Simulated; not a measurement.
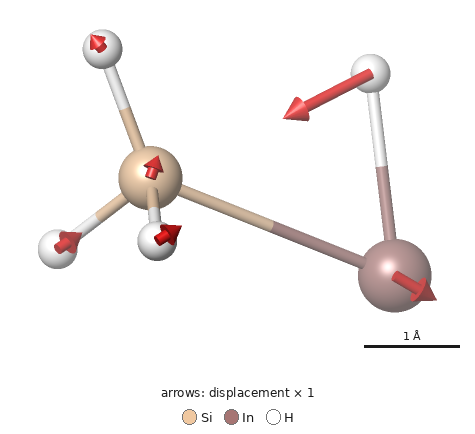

This is a relaxation of InSiH₄ (multiplicity 2). The starting structure is drawn; red arrows show the displacements, at their true length. The two geometries are superimposed by the best rigid fit.

Style: ball-and-stick. Shown at a tilt.

The calculation used UKS PBE0-D4/def2-TZVP.

Input
```yaml
crystal:
  periodic: [false, false, false]
  atoms:
    - {symbol: Si, position_ang: [-0.304350, -0.150260, -0.533520]}
    - {symbol: In, position_ang: [1.853860, -0.063880, 1.534020]}
    - {symbol: H, position_ang: [-1.600370, 0.515330, -0.611840]}
    - {symbol: H, position_ang: [-0.524870, -1.613820, -0.543390]}
    - {symbol: H, position_ang: [0.468610, 0.192630, -1.748420]}
    - {symbol: H, position_ang: [0.107110, 1.120000, 1.903130]}
basis:
  gaussian: {orbitals: def2-TZVP}
magnetization: {spin_polarized: true, initial_magnetization: 1}
hamiltonian: {xc: pbe0, dispersion: d4}
relax: {f_tol: 0.005, max_steps: 200}
```

Launched with:
```bash
dft run in.yaml --threads 2 --pin off --events-out ev --progress --plain --max-ram 4352MiB
```

Which element moves most?

Answer. Hydrogen: up to 1.12 Å, against 0.55 Å for indium.

What did the optimiser do to the structure, and how much energy did it gain?

Answer. H6 moves most after the best rigid fit: 1.12 Å. Largest moves by element: H 1.12 Å, In 0.55 Å, Si 0.26 Å. Among the contacts that change: Si1–H6 2.779 → 1.502 Å, Si1–In2 2.990 → 3.546 Å, In2–H6 2.142 → 2.590 Å, Si1–H3 1.459 → 1.487 Å. New bonds form: Si1–H6 (2.78 → 1.50 Å). Bond angles that change, for instance: H4–Si1–H5 107.5° → 111.0°. The energy falls by 1.211 eV in 11 geometry steps. The largest force component goes from 0.55 to 0.0049 eV/Å. The run took 2.6 min on 2 threads of AMD EPYC 7571, on a shared host.
